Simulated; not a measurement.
Ta: single-point calculation

- system: Ta (slab, 5 atoms in the cell)
- method: DFT, PBE, all-electron LAPW, Dirac equation with spin-orbit coupling

The run did not end well. It belongs to a series of runs on one base structure; here: spin-orbit coupling on, LAPW. Figures and captions count atoms from 1; the log counts them from 0 in places.

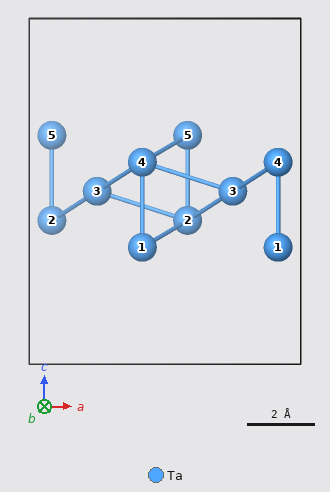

*The structure (ball-and-stick view of the 2 × 1 repeat of the cell, with the vacuum cut short, along the b axis; atoms are numbered from 1 in the order of the input).*

Input file:
```yaml
crystal:
  lattice:
    - [4.6945593029, 0.0, 0.0]
    - [-2.3472796515, 4.0656076159, 0.0]
    - [0.0, 0.0, 19.8331]
  atoms:
    - { symbol: Ta, position: [0.8333333333, 0.1666666667, 0.415410153] }
    - { symbol: Ta, position: [0.1666666667, 0.8333333333, 0.4560260652] }
    - { symbol: Ta, position: [0.5, 0.5, 0.4999999991] }
    - { symbol: Ta, position: [0.8333333333, 0.1666666667, 0.5439739343] }
    - { symbol: Ta, position: [0.1666666667, 0.8333333333, 0.5845898484] }
kpoints:
  mp_grid: { grid: [9, 9, 1] }
scf:
  occupations: { method: fermi_dirac, width: 0.08 }
hamiltonian:
  xc: pbe
  pseudopotentials: { kind: all_electron, lapw: { basis_error: 0.001 } }
output:
  forces: true
  stress: true
  eigenvalues: true
efield:
  axis: 3
  amplitude: 0
  dipole_correction: true
magnetization:
  noncollinear: true
  spin_orbit: true
```

Hardware: 2 threads of Arm Neoverse V2, 24 GiB of memory available, shared host.

Command:
```bash
dft run input.yaml --threads 2 --pin off --max-ram 4096MiB --backend cpu --events-out ev --progress --plain --runs-dir out
```

Output:
```
LAPW: plane waves up to 9.650 Å⁻¹, error target 1.0e-3 eV per atom; Dirac's equation on spinors; Ta in spheres of 1.275 Å, 43 of its electrons in bands (how accurate: hamiltonian.pseudopotentials.lapw.basis_error, Limitations)
Engine: dft, aarch64-unknown-linux-gnu
Pseudopotentials: kind: all_electron
Pseudopotential: Ta, LAPW, valence charge 43, lapw/all_electron/dirac/gaussian/Ta, Dirac's equation, gaussian nucleus
Functional definition: PBE
  parameter kappa = 0.804
  parameter beta = 0.06672455060314922
  exchange = pbe_x(kappa = kappa, mu = beta*pi^2/3)
  correlation = pbe_c(beta = beta)
non-collinear run that drives no moment, with spin-orbit: no starting moment large enough to seed its density (crystal.atoms[].spin), no starting occupations that ask for one, no magnetisation constraint and no magnetic field, so the semilocal B_xc is pinned to zero
Crystal: 5 atoms, lattice volume = 378.539 Å³
Basis set: ecut = 354.77740160674375 eV, 5683 PW (Γ), exchange–correlation at level 2
Bands: 258, of which v1, the nominal top of the filled ones, is band 215 counted from 1 (214 counted from 0)
Symmetry: 6 space group operations + 6 with time reversal
k-points: 12 of 81 (time reversal used)
Non-local potential: Ta, projectors of the file, none
Initial density: superposition of atomic densities (neutral atoms: chi_scale 0, normalization atom)
Initial wavefunctions: plane waves of lowest kinetic energy (no species holds an atomic orbital)
Functional: x = pbe(κ = 0.804, μ = 0.2195149727645171), c = pbe(β = 0.06672455060314922)
iter 1 solved again at ethr=1.42e-2 eV; its pass at ethr=1.00e-1 eV (dr2=3.05e1 eV) is discarded
SCF iter   1: F=—  HF=-2125754.943182 eV  |F-HF|=—  |Δ(HF+E_count)|=         —  Δρ=3.42e-2  dr2=3.05e1  dr2_m=0.00e0 (ungated)  ethr=1.42e-2  |M|=0.00e0 ∫|m|=0.00e0 μB  β_m=1.00  p=0.000 e·Å  D=2.85e-14 V/Å  ΔV_dip=-0.00 eV  dr2_dipole=2.18e-14  V_vac-E_F(+/−)=7.25/7.25 eV  ⟨swp⟩=2.0  Hψ=19000  notcnv=0
efield: sawtooth ramp at fractional position 0.9500 (placed from the atoms, in the widest stretch of the axis that holds none; the zero of the levels goes with the place), width 0.1000; the density the first Hamiltonian is built on has a dipole p = 0.000 e·Å; the dipole correction subtracts the counter field D = 1.28e-13 V/Å, which shifts the + side's vacuum level by -0.00 eV against the − side's; the planar-averaged density in the ramp window peaks in size at 3.5e-7 e/Å³
preconditioner: auto → LDOS  [metal: Δε(μ)=0.067 eV  Ē_g=21.461 eV  σ=0.080 eV  W_gap=0.20  n_scr=92 (ndim 8)  ℏωp=20.5 eV  f_vac=0.689  D(μ)=4.12/eV (n_scr^D=8)  β→1.0]
spin=Noncollinear: LDOS preconditioning applied to the charge; magnetization (m_x, m_y, m_z) channels mix plain (no charge-response kernel on spin).
SCF iter   2: F=—  HF=-2125753.870569 eV  |F-HF|=—  |Δ(HF+E_count)|=    1.07e0  Δρ=4.27e-2  dr2=5.03e1  dr2_m=0.00e0 (ungated)  ethr=1.42e-2  |M|=0.00e0 ∫|m|=0.00e0 μB  β_m=0.56  p=0.000 e·Å  D=3.12e-8 V/Å  ΔV_dip=-0.00 eV  dr2_dipole=6.31e-13  V_vac-E_F(+/−)=1.87/1.87 eV  ⟨swp⟩=3.0  Hψ=9544  notcnv=0
iter 3 solved again at ethr=1.22e-4 eV; its pass at ethr=1.42e-2 eV (dr2=2.62e-1 eV) is discarded
SCF iter   3: F=—  HF=-2125749.114025 eV  |F-HF|=—  |Δ(HF+E_count)|=    4.76e0  Δρ=7.43e-3  dr2=2.64e-1  dr2_m=0.00e0 (ungated)  ethr=1.22e-4  |M|=0.00e0 ∫|m|=0.00e0 μB  β_m=0.77  p=0.000 e·Å  D=2.69e-10 V/Å  ΔV_dip=-0.00 eV  dr2_dipole=1.61e-15  V_vac-E_F(+/−)=4.23/4.23 eV  ⟨swp⟩=2.0  Hψ=15528  notcnv=0
SCF iter   4: F=—  HF=-2125749.121663 eV  |F-HF|=—  |Δ(HF+E_count)|=         —  Δρ=1.96e-3  dr2=3.85e-2  dr2_m=0.00e0 (ungated)  ethr=1.22e-4  |M|=0.00e0 ∫|m|=0.00e0 μB  β_m=0.71  p=0.000 e·Å  D=6.49e-9 V/Å  ΔV_dip=-0.00 eV  dr2_dipole=1.83e-15  V_vac-E_F(+/−)=3.80/3.80 eV  ⟨swp⟩=3.0  Hψ=10008  notcnv=0
the basis was enlarged: its passes take 9.1 MiB over the memory plan, 1 of 1 planned eigensolver slots
SCF iter   5: F=—  HF=-2125749.113206 eV  |F-HF|=—  |Δ(HF+E_count)|=   8.46e-3  Δρ=9.02e-4  dr2=7.07e-3  dr2_m=0.00e0 (ungated)  ethr=1.79e-5  |M|=0.00e0 ∫|m|=0.00e0 μB  β_m=0.63  p=0.000 e·Å  D=4.48e-9 V/Å  ΔV_dip=-0.00 eV  dr2_dipole=6.64e-17  V_vac-E_F(+/−)=3.71/3.71 eV  ⟨swp⟩=3.0  Hψ=9524  notcnv=0
```

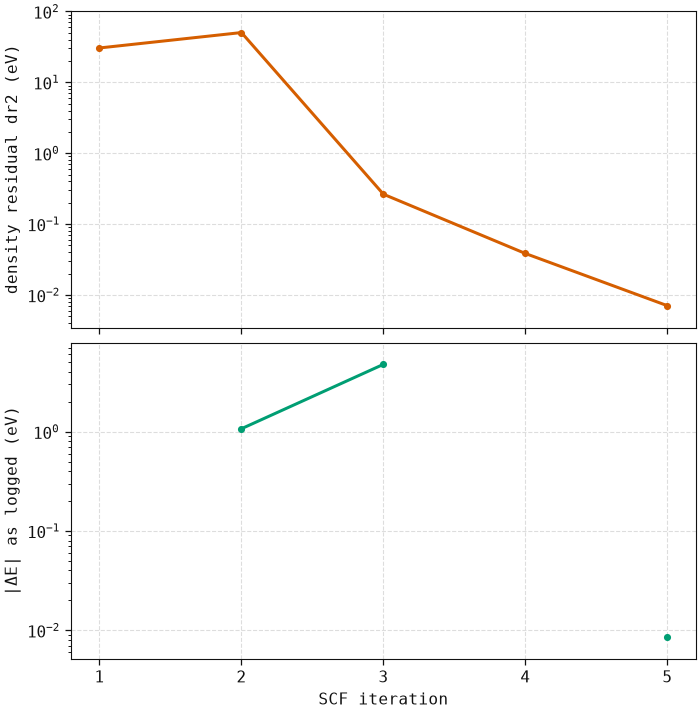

*Convergence of the self-consistent field: density residual dr2 and size of the energy change against the SCF iteration.*

The run ended after 5 iterations.

Outcome:

```csv
quantity,value
outcome,stopped at the time limit
wall time,15 min (CPU time 30 min)
peak memory,3 GiB
```

The run was cut off by its time limit, so the output is incomplete.
